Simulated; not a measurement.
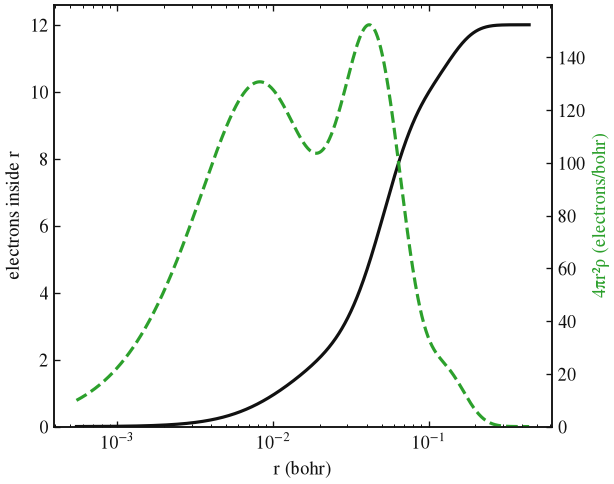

The U⁸⁰⁺ ion; electrons: [Ne] 3s2. Theory: scalar-relativistic Kohn-Sham, BLYP, spin-unpolarised, spherical densities, point nucleus (computed with the in-house radial solver).

The plot shows the number of electrons inside radius r (solid) and the radial density 4πr²ρ (dashed).

### What does the plot show?

The count levels off at 12 electrons. Half of them lie within 0.0490 bohr, 90 % within 0.130 bohr and 99 % within 0.216 bohr. The radial density has a minimum at 0.0189 bohr, where the count stands at 1.9; this parts the shells that the density resolves.

Timing: the run behind this took 0.08 s of wall time on one thread (processor not recorded).
